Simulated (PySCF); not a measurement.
# C₄H₉Ga: NMR shifts at several levels of theory

Aim: compute the NMR shifts of C₄H₉Ga (`C=[C]([GaH2])CC`) at several levels, and see how far they spread and what each costs.

Programs: PySCF 2.14.0, with density-fitted response routines of our own. Each step states its level of theory. These are calculated values for one molecule in the gas phase, unless marked as measured. Atoms are numbered from 0 throughout.

## 1. The molecule as given

14 atoms, charge 0, multiplicity 1; geometry from: GFN2-xTB. The atoms were then displaced at random by about 0.01 Å, so the start is not that level's minimum.

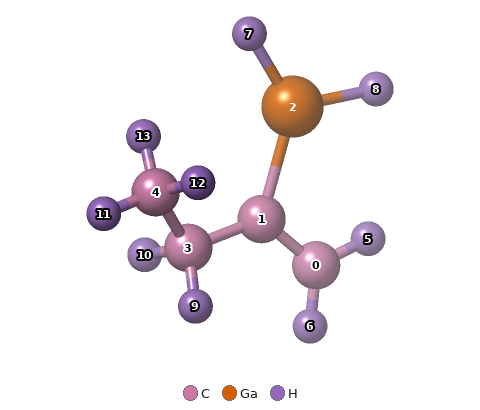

The starting geometry (carbon pink, gallium orange, hydrogen purple), atoms numbered; sticks join atoms by distance.

## 2. Geometry optimisation at PBE0-D3(BJ)/def2-SVP

Job settings and geometry (Å):

```
{"job": {"xc": "PBE0", "basis": "def2-SVP", "d3": "d3bj", "grid": 1, "shake": 0.01, "kind": "geom"}, "charge": 0, "multiplicity": 1}
C      1.415680    -1.296190     0.751220
C      0.546530    -0.446750     0.136560
Ga     1.367070     1.338620    -0.327520
C     -0.858710    -0.768380    -0.131620
C     -1.706360     0.507070    -0.273060
H      2.424250    -0.965540     0.907640
H      1.135270    -2.260570     1.097050
H      0.746210     2.620520    -1.004460
H      2.917850     1.470570     0.086260
H     -1.298180    -1.399620     0.683410
H     -0.968350    -1.345360    -1.050560
H     -2.754710     0.302440    -0.403270
H     -1.618710     1.131800     0.629830
H     -1.355000     1.096330    -1.109230
```

The run is started by

```console
OMP_NUM_THREADS=1 python probes_run.py task.json out
```

One launch serves the whole session: the jobs run in the order shown.

The program printed:

```text
step   0  E = -2081.84110190  max force = 0.037768
step   1  E = -2081.84808723  max force = 0.003231
step   2  E = -2081.84832206  max force = 0.002684
step   3  E = -2081.84862397  max force = 0.001490
step   4  E = -2081.84887498  max force = 0.001364
step   5  E = -2081.84951447  max force = 0.004466
step   6  E = -2081.84993268  max force = 0.005014
step   7  E = -2081.85046824  max force = 0.002730
step   8  E = -2081.85065195  max force = 0.000572
step   9  E = -2081.85065923  max force = 0.000248
optimisation converged
```

It took 91 s on 1 thread of Intel Xeon Platinum 8259CL at 2.50GHz, shared host; peak memory 0.53 GiB.

Step by step:

```tsv
step	energy from step 0 (eV)	largest force component (eV/Å)
0	0.0000	1.9421
1	-0.1901	0.1661
2	-0.1965	0.1380
3	-0.2047	0.0766
4	-0.2115	0.0701
5	-0.2289	0.2297
6	-0.2403	0.2578
7	-0.2549	0.1404
8	-0.2599	0.0294
9	-0.2601	0.0128
```

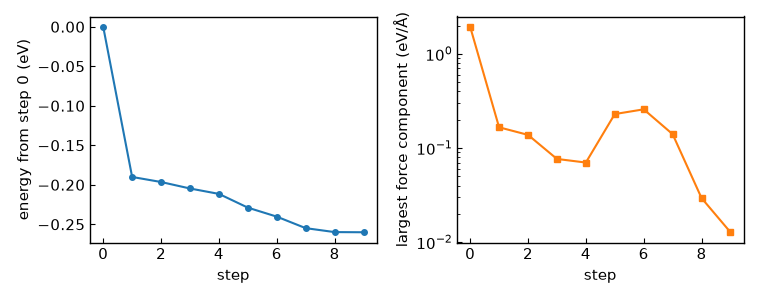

Energy and force, step by step.

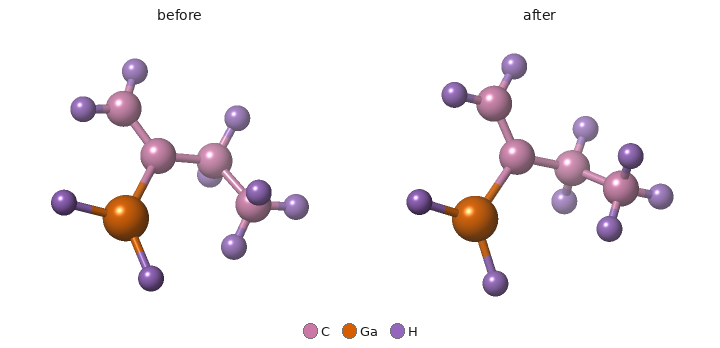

Before and after, at one scale.

Distances of close pairs at the start and the end, largest changes first:

```tsv
bond	before (Å)	after (Å)	change (Å)
C1–Ga2	2.019	1.963	-0.056
C1–C3	1.466	1.506	+0.040
C0–H6	1.062	1.100	+0.038
Ga2–H8	1.610	1.573	-0.037
C4–H11	1.076	1.101	+0.025
C0–H5	1.073	1.096	+0.023
C4–H13	1.082	1.103	+0.021
C0–C1	1.362	1.344	-0.018
```

The end geometry stands in the next job.

```tsv
at the end point	value
point group (found at 0.08 Å tolerance)	C1
rotational constants (GHz, main isotopes)	4.638, 2.022, 1.513
dipole moment (D)	0.92
```

## 3. Shielding tensors: PBE0/6-31G*

Job settings and geometry (Å):

```
{"job": {"kind": "nmr", "xc": "PBE0", "basis": "6-31G*", "pop": true}, "charge": 0, "multiplicity": 1}
C      1.261050    -1.134870     0.945804
C      0.618153    -0.346241     0.067276
Ga     1.606536     1.206206    -0.614540
C     -0.790470    -0.641263    -0.376362
C     -1.781642     0.437216     0.050065
H      2.280272    -0.920873     1.286114
H      0.792921    -2.037696     1.364656
H      0.997192     2.155663    -1.713506
H      3.051175     1.456700    -0.043486
H     -1.112147    -1.621193     0.019840
H     -0.815666    -0.730564    -1.477163
H     -2.802331     0.200814    -0.287367
H     -1.802275     0.542469     1.145929
H     -1.512192     1.418442    -0.374534
```

With the program's defaults for keys left out, this is: GIAO PBE0/6-31G* NMR shielding, non-relativistic, gas phase.

The program printed:

```text
coarse grid: 50384 points
cycle   1  E = -2081.8569935169  dE = -2.608e-01  |g| = 5.714e-01  |ddm| = 3.303e+00
cycle   2  E = -2081.8238952521  dE =  3.310e-02  |g| = 7.314e-01  |ddm| = 1.135e+00
cycle   3  E = -2081.9156468538  dE = -9.175e-02  |g| = 4.433e-02  |ddm| = 6.938e-01
cycle   4  E = -2081.9159184226  dE = -2.716e-04  |g| = 3.065e-02  |ddm| = 6.648e-02
cycle   5  E = -2081.9161436202  dE = -2.252e-04  |g| = 8.275e-03  |ddm| = 3.143e-02
cycle   6  E = -2081.9161610482  dE = -1.743e-05  |g| = 2.413e-03  |ddm| = 9.555e-03
cycle   7  E = -2081.9161625711  dE = -1.523e-06  |g| = 2.170e-04  |ddm| = 2.390e-03
final grid: 106472 points
cycle   8  E = -2081.9162578851  dE = -3.676e-08  |g| = 2.292e-04  |ddm| = 1.301e-03
cycle   9  E = -2081.9162578811  dE =  4.016e-09  |g| = 2.660e-04  |ddm| = 5.462e-04
cycle  10  E = -2081.9162579002  dE = -1.908e-08  |g| = 2.891e-05  |ddm| = 2.854e-04
cycle  11  E = -2081.9162579004  dE = -2.265e-10  |g| = 1.149e-05  |ddm| = 4.210e-05
converged SCF energy = -2081.9162579004

GIAO shielding tensors (ppm)
atom      isotropic    diamagn.    paramagn.     s11        s22        s33       span
  0 C       60.539     258.003    -197.464    -39.227     73.612    147.233    186.460
  1 C       33.995     240.403    -206.408    -62.109     -6.492    170.587    232.696
  2 Ga    1407.656    2642.965   -1235.309   1311.573   1362.561   1548.835    237.262
  3 C      159.162     245.260     -86.098    146.554    152.696    178.236     31.682
  4 C      175.860     247.503     -71.643    164.853    169.871    192.857     28.004
  5 H       26.039      30.349      -4.309     23.573     24.006     30.539      6.966
  6 H       25.996      30.618      -4.622     23.097     25.348     29.543      6.446
  7 H       24.924      28.926      -4.002     19.614     21.053     34.105     14.491
  8 H       25.265      28.795      -3.530     19.632     21.450     34.712     15.080
  9 H       29.880      30.456      -0.576     26.119     29.478     34.042      7.923
 10 H       29.298      29.912      -0.614     26.403     27.864     33.627      7.224
 11 H       30.712      29.224       1.488     26.695     28.042     37.398     10.703
 12 H       31.162      29.785       1.377     27.468     29.723     36.293      8.825
 13 H       30.588      30.388       0.200     26.394     30.264     35.106      8.712
```

Wall time 15 s (1 thread of Intel Xeon Platinum 8259CL at 2.50GHz, shared host); peak memory 0.61 GiB.

Shifts follow as δ = σ(reference) − σ, with reference shieldings (ppm) from runs at the same level and on the same kind of geometry: ¹H TMS 31.96, ¹³C TMS 194.1, ⁷¹Ga GaH4- 1880. The references are single molecules in the gas phase. Shifts against hydride references such as AlH4− lie on their own scale. Atoms listed in one row are averaged.

```tsv
atoms	environment	σ (ppm)	δ (ppm)
C1	fully substituted alkene carbon	34.0	160.1
C0	terminal =CH2 carbon	60.5	133.6
C3	allylic sp3 CH2	159.2	35.0
C4	methyl carbon	175.9	18.3
H7, H8	hydrogen on a Ga bonded to C	25.09	6.87
H6	hydrogen on a terminal =CH2 carbon	26.00	5.97
H5	hydrogen on a terminal =CH2 carbon	26.04	5.92
H9, H10	hydrogen on an allylic sp3 CH2	29.59	2.37
H11, H12, H13	hydrogen on a methyl carbon	30.82	1.14
Ga2	Ga bonded to C, 2 H	1408	472
```

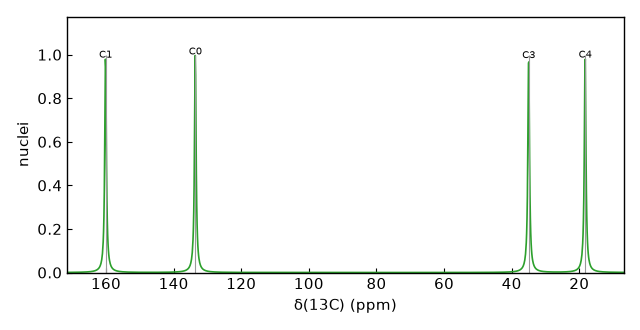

¹³C lines at the computed shifts, without couplings. Lines are broadened to a width of 0.57 ppm (Lorentzian).

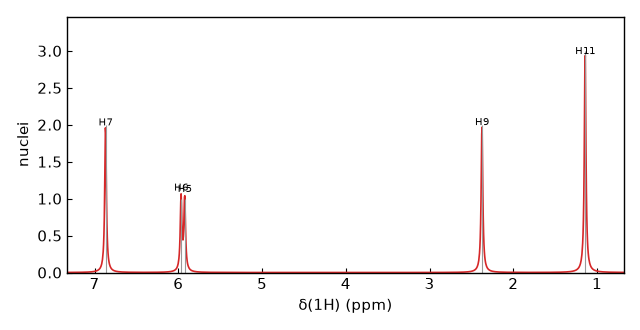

¹H lines at the computed shifts, without couplings. Lines are broadened to a width of 0.02 ppm (Lorentzian).

Charges from the same density, by scheme (e):

```tsv
atoms	Mulliken	IAO	Hirshfeld	ESP fit
C0	-0.40	-0.26	-0.09	-0.53
C1	0.11	-0.24	-0.11	0.01
Ga2	-0.13	0.45	0.35	0.47
C3	-0.37	-0.24	-0.05	0.07
C4	-0.54	-0.40	-0.10	-0.25
```

ESP fit charges:

C0 -0.53; C1 0.01; Ga2 0.47; C3 0.07; C4 -0.25; H5 0.19; H6 0.20; H7 -0.19; H8 -0.19; H9 0.02; H10 0.00; H11 0.07; H12 0.07; H13 0.06

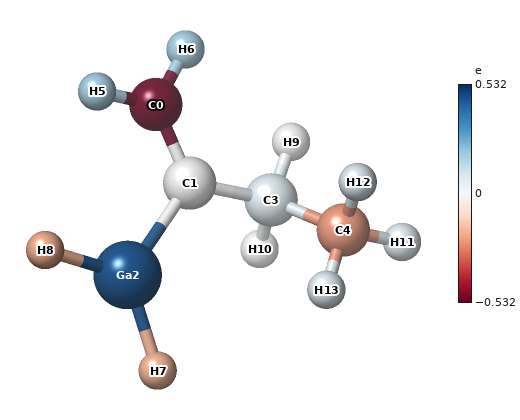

ESP fit charges, as colours on the atoms.

Mayer bond orders: C0–C1 1.83, C1–Ga2 1.04, C1–C3 0.98, C3–C4 0.99.

## 4. NMR shieldings: PBE0/def2-SVP

The job, as its differences from that of step 3:

```diff
@@ -1,2 +1,2 @@
-{"job": {"kind": "nmr", "xc": "PBE0", "basis": "6-31G*", "pop": true}, "charge": 0, "multiplicity": 1}
+{"job": {"kind": "nmr", "xc": "PBE0", "basis": "def2-SVP", "pop": true}, "charge": 0, "multiplicity": 1}
 C      1.261050    -1.134870     0.945804
```

With the program's defaults for keys left out, this is: GIAO PBE0/def2-SVP NMR shielding, non-relativistic, gas phase.

The program printed:

```text
coarse grid: 50384 points
cycle   1  E = -2081.7877275783  dE = -3.053e-01  |g| = 5.359e-01  |ddm| = 3.640e+00
cycle   2  E = -2081.7611223509  dE =  2.661e-02  |g| = 6.711e-01  |ddm| = 1.045e+00
cycle   3  E = -2081.8405179119  dE = -7.940e-02  |g| = 4.084e-02  |ddm| = 6.285e-01
cycle   4  E = -2081.8407205798  dE = -2.027e-04  |g| = 3.112e-02  |ddm| = 6.843e-02
cycle   5  E = -2081.8409575891  dE = -2.370e-04  |g| = 7.389e-03  |ddm| = 3.325e-02
cycle   6  E = -2081.8409716997  dE = -1.411e-05  |g| = 2.327e-03  |ddm| = 9.618e-03
cycle   7  E = -2081.8409731512  dE = -1.451e-06  |g| = 2.254e-04  |ddm| = 2.445e-03
final grid: 106472 points
cycle   8  E = -2081.8410505247  dE = -3.805e-08  |g| = 2.422e-04  |ddm| = 1.899e-03
cycle   9  E = -2081.8410505182  dE =  6.507e-09  |g| = 2.899e-04  |ddm| = 6.108e-04
cycle  10  E = -2081.8410505412  dE = -2.297e-08  |g| = 3.777e-05  |ddm| = 3.259e-04
cycle  11  E = -2081.8410505416  dE = -3.779e-10  |g| = 1.340e-05  |ddm| = 5.340e-05
converged SCF energy = -2081.8410505416

GIAO shielding tensors (ppm)
atom      isotropic    diamagn.    paramagn.     s11        s22        s33       span
  0 C       57.275     252.972    -195.697    -46.198     68.825    149.199    195.397
  1 C       28.033     251.305    -223.271    -72.976    -16.792    173.867    246.843
  2 Ga    1338.560    2637.992   -1299.432   1217.517   1289.406   1508.756    291.238
  3 C      159.084     245.052     -85.968    145.530    152.498    179.224     33.694
  4 C      176.246     245.303     -69.058    165.712    170.523    192.502     26.790
  5 H       25.435      30.708      -5.273     22.553     23.427     30.324      7.771
  6 H       25.090      31.395      -6.305     21.867     24.753     28.651      6.785
  7 H       24.856      28.707      -3.851     19.978     21.146     33.445     13.467
  8 H       25.212      28.734      -3.522     20.102     21.271     34.262     14.160
  9 H       29.336      31.000      -1.663     25.432     28.678     33.899      8.467
 10 H       28.838      30.135      -1.297     25.810     27.324     33.379      7.570
 11 H       30.194      28.204       1.991     26.212     27.207     37.164     10.951
 12 H       30.684      30.299       0.384     27.097     28.966     35.988      8.891
 13 H       30.126      30.785      -0.659     25.871     29.654     34.852      8.981
```

It took 19 s on 1 thread of Intel Xeon Platinum 8259CL at 2.50GHz, shared host; peak memory 0.76 GiB.

Key values: δ C1 165.7, C0 136.4, C3 34.6, C4 17.5, H7 6.31, H6 6.25 ppm (means over like atoms).

## 5. Nuclear shieldings: PBE0/def2-TZVP

The job, as its differences from that of step 4:

```diff
@@ -1,2 +1,2 @@
-{"job": {"kind": "nmr", "xc": "PBE0", "basis": "def2-SVP", "pop": true}, "charge": 0, "multiplicity": 1}
+{"job": {"kind": "nmr", "xc": "PBE0", "basis": "def2-TZVP", "pop": true}, "charge": 0, "multiplicity": 1}
 C      1.261050    -1.134870     0.945804
```

Method: GIAO PBE0/def2-TZVP NMR shielding, non-relativistic, gas phase.

The program printed:

```text
coarse grid: 50384 points
cycle   1  E = -2082.1764203206  dE = -2.568e-01  |g| = 7.879e-01  |ddm| = 2.698e+00
cycle   2  E = -2082.1183470544  dE =  5.807e-02  |g| = 1.054e+00  |ddm| = 1.087e+00
cycle   3  E = -2082.2539064354  dE = -1.356e-01  |g| = 4.830e-02  |ddm| = 6.741e-01
cycle   4  E = -2082.2541455053  dE = -2.391e-04  |g| = 3.862e-02  |ddm| = 6.224e-02
cycle   5  E = -2082.2544927267  dE = -3.472e-04  |g| = 9.717e-03  |ddm| = 3.138e-02
cycle   6  E = -2082.2545162285  dE = -2.350e-05  |g| = 2.907e-03  |ddm| = 8.379e-03
cycle   7  E = -2082.2545183660  dE = -2.138e-06  |g| = 4.287e-04  |ddm| = 2.137e-03
final grid: 106472 points
cycle   8  E = -2082.2545581115  dE = -6.795e-08  |g| = 5.141e-04  |ddm| = 4.146e-03
cycle   9  E = -2082.2545580612  dE =  5.028e-08  |g| = 6.800e-04  |ddm| = 9.499e-04
cycle  10  E = -2082.2545581799  dE = -1.187e-07  |g| = 8.951e-05  |ddm| = 4.928e-04
cycle  11  E = -2082.2545581819  dE = -2.072e-09  |g| = 2.216e-05  |ddm| = 8.203e-05
cycle  12  E = -2082.2545581821  dE = -1.228e-10  |g| = 3.981e-06  |ddm| = 1.863e-05
converged SCF energy = -2082.2545581821

GIAO shielding tensors (ppm)
atom      isotropic    diamagn.    paramagn.     s11        s22        s33       span
  0 C       44.807     253.763    -208.956    -65.517     60.935    139.003    204.520
  1 C        9.771     249.000    -239.229    -99.183    -37.114    165.609    264.792
  2 Ga    1218.030    2642.841   -1424.812   1096.511   1132.844   1424.734    328.223
  3 C      148.238     243.340     -95.101    134.562    140.287    169.865     35.303
  4 C      168.277     245.462     -77.185    157.335    161.213    186.283     28.947
  5 H       25.444      30.392      -4.949     22.676     23.550     30.105      7.429
  6 H       25.032      30.654      -5.621     21.850     24.762     28.484      6.634
  7 H       25.002      28.335      -3.333     20.228     21.389     33.389     13.160
  8 H       25.329      28.455      -3.126     20.372     21.466     34.149     13.776
  9 H       29.227      30.919      -1.692     25.576     28.687     33.416      7.840
 10 H       28.894      30.370      -1.476     26.095     27.467     33.121      7.026
 11 H       30.203      29.098       1.104     26.297     27.374     36.936     10.639
 12 H       30.802      30.072       0.730     27.363     29.021     36.021      8.658
 13 H       30.191      30.492      -0.302     26.088     29.726     34.757      8.669
```

It took 46 s on 1 thread of Intel Xeon Platinum 8259CL at 2.50GHz, shared host; peak memory 0.96 GiB.

This run: δ C1 176.9, C0 141.8, C3 38.4, C4 18.4, H6 6.45, H7 6.32 ppm (means over like atoms).

## 6. NMR shieldings: PBE0/cc-pVDZ

The job, as its differences from that of step 5:

```diff
@@ -1,2 +1,2 @@
-{"job": {"kind": "nmr", "xc": "PBE0", "basis": "def2-TZVP", "pop": true}, "charge": 0, "multiplicity": 1}
+{"job": {"kind": "nmr", "xc": "PBE0", "basis": "cc-pVDZ", "pop": true}, "charge": 0, "multiplicity": 1}
 C      1.261050    -1.134870     0.945804
```

With the program's defaults for keys left out, this is: GIAO PBE0/cc-pVDZ NMR shielding, non-relativistic, gas phase.

The program printed:

```text
coarse grid: 50384 points
cycle   1  E = -2082.1307812844  dE = -2.303e-01  |g| = 3.826e-01  |ddm| = 6.795e+00
cycle   2  E = -2082.1173618743  dE =  1.342e-02  |g| = 4.393e-01  |ddm| = 1.824e+00
cycle   3  E = -2082.1724415187  dE = -5.508e-02  |g| = 5.439e-02  |ddm| = 9.806e-01
cycle   4  E = -2082.1730374835  dE = -5.960e-04  |g| = 3.076e-02  |ddm| = 1.326e-01
cycle   5  E = -2082.1732704016  dE = -2.329e-04  |g| = 8.567e-03  |ddm| = 5.586e-02
cycle   6  E = -2082.1732902073  dE = -1.981e-05  |g| = 2.028e-03  |ddm| = 1.609e-02
cycle   7  E = -2082.1732912880  dE = -1.081e-06  |g| = 3.584e-04  |ddm| = 3.859e-03
final grid: 106472 points
cycle   8  E = -2082.1733774886  dE = -3.234e-08  |g| = 4.183e-04  |ddm| = 3.219e-03
cycle   9  E = -2082.1733774566  dE =  3.199e-08  |g| = 5.390e-04  |ddm| = 1.793e-03
cycle  10  E = -2082.1733775356  dE = -7.898e-08  |g| = 7.453e-05  |ddm| = 9.732e-04
cycle  11  E = -2082.1733775370  dE = -1.387e-09  |g| = 1.603e-05  |ddm| = 1.228e-04
cycle  12  E = -2082.1733775371  dE = -7.230e-11  |g| = 2.566e-06  |ddm| = 3.390e-05
converged SCF energy = -2082.1733775371

GIAO shielding tensors (ppm)
atom      isotropic    diamagn.    paramagn.     s11        s22        s33       span
  0 C       59.955     254.825    -194.871    -43.177     72.886    150.155    193.333
  1 C       29.079     246.701    -217.623    -69.540    -15.072    171.848    241.387
  2 Ga    1412.042    2640.183   -1228.141   1298.730   1330.854   1606.542    307.812
  3 C      159.309     245.722     -86.413    145.563    152.363    180.002     34.439
  4 C      177.946     245.483     -67.536    166.828    171.998    195.013     28.185
  5 H       25.297      30.358      -5.061     22.438     23.335     30.118      7.679
  6 H       24.940      31.186      -6.246     21.669     24.654     28.495      6.826
  7 H       24.745      29.048      -4.303     19.801     21.001     33.432     13.631
  8 H       25.092      28.918      -3.826     19.841     21.216     34.220     14.379
  9 H       29.204      30.956      -1.752     25.488     28.610     33.515      8.027
 10 H       28.711      30.185      -1.474     25.803     27.227     33.105      7.302
 11 H       30.065      28.253       1.812     26.173     27.184     36.838     10.665
 12 H       30.588      30.263       0.325     27.106     28.837     35.821      8.715
 13 H       30.047      30.833      -0.786     25.898     29.600     34.642      8.745
```

Wall time 22 s (1 thread of Intel Xeon Platinum 8259CL at 2.50GHz, shared host); peak memory 0.76 GiB.

Key values: δ C1 167.7, C0 136.8, C3 37.4, C4 18.8, H7 6.37, H6 6.35 ppm (means over like atoms).

## 7. Nuclear shieldings: PBE0/cc-pVTZ

The job, as its differences from that of step 6:

```diff
@@ -1,2 +1,2 @@
-{"job": {"kind": "nmr", "xc": "PBE0", "basis": "cc-pVDZ", "pop": true}, "charge": 0, "multiplicity": 1}
+{"job": {"kind": "nmr", "xc": "PBE0", "basis": "cc-pVTZ", "pop": true}, "charge": 0, "multiplicity": 1}
 C      1.261050    -1.134870     0.945804
```

Method: GIAO PBE0/cc-pVTZ NMR shielding, non-relativistic, gas phase.

The program printed:

```text
coarse grid: 50384 points
cycle   1  E = -2082.2275718448  dE = -2.604e-01  |g| = 5.552e-01  |ddm| = 8.994e+00
cycle   2  E = -2082.1974827614  dE =  3.009e-02  |g| = 6.602e-01  |ddm| = 5.178e+00
cycle   3  E = -2082.2873755320  dE = -8.989e-02  |g| = 6.372e-02  |ddm| = 3.289e+00
cycle   4  E = -2082.2881483773  dE = -7.728e-04  |g| = 3.780e-02  |ddm| = 2.113e-01
cycle   5  E = -2082.2884604474  dE = -3.121e-04  |g| = 1.097e-02  |ddm| = 1.011e-01
cycle   6  E = -2082.2884928331  dE = -3.239e-05  |g| = 2.625e-03  |ddm| = 2.192e-02
cycle   7  E = -2082.2884944845  dE = -1.651e-06  |g| = 4.443e-04  |ddm| = 6.531e-03
final grid: 106472 points
cycle   8  E = -2082.2885461561  dE = -1.002e-07  |g| = 5.121e-04  |ddm| = 9.810e-03
cycle   9  E = -2082.2885461271  dE =  2.901e-08  |g| = 6.176e-04  |ddm| = 2.099e-03
cycle  10  E = -2082.2885462236  dE = -9.654e-08  |g| = 5.580e-05  |ddm| = 1.060e-03
cycle  11  E = -2082.2885462243  dE = -7.458e-10  |g| = 2.089e-05  |ddm| = 1.287e-04
converged SCF energy = -2082.2885462243

GIAO shielding tensors (ppm)
atom      isotropic    diamagn.    paramagn.     s11        s22        s33       span
  0 C       46.174     252.715    -206.541    -63.243     62.218    139.546    202.789
  1 C       12.643     240.538    -227.895    -95.695    -33.651    167.276    262.972
  2 Ga    1300.258    2638.824   -1338.566   1188.197   1221.543   1491.034    302.837
  3 C      149.270     241.076     -91.806    135.694    141.371    170.744     35.051
  4 C      169.152     242.948     -73.797    158.322    162.156    186.976     28.655
  5 H       25.251      30.372      -5.121     22.514     23.293     29.945      7.431
  6 H       24.854      30.230      -5.376     21.676     24.540     28.346      6.669
  7 H       24.943      28.668      -3.726     20.167     21.329     33.332     13.166
  8 H       25.256      28.731      -3.475     20.318     21.377     34.072     13.754
  9 H       29.049      30.260      -1.211     25.359     28.468     33.320      7.961
 10 H       28.692      29.704      -1.012     25.870     27.180     33.025      7.155
 11 H       30.002      28.999       1.003     26.028     27.115     36.862     10.834
 12 H       30.609      29.502       1.107     27.092     28.798     35.937      8.845
 13 H       29.988      30.116      -0.128     25.829     29.457     34.678      8.849
```

Wall time 64 s (1 thread of Intel Xeon Platinum 8259CL at 2.50GHz, shared host); peak memory 1.1 GiB.

In short: δ C1 174.6, C0 141.1, C3 38.0, C4 18.1, H6 6.44, H7 6.19 ppm (means over like atoms).

[end of part 1 of 2]
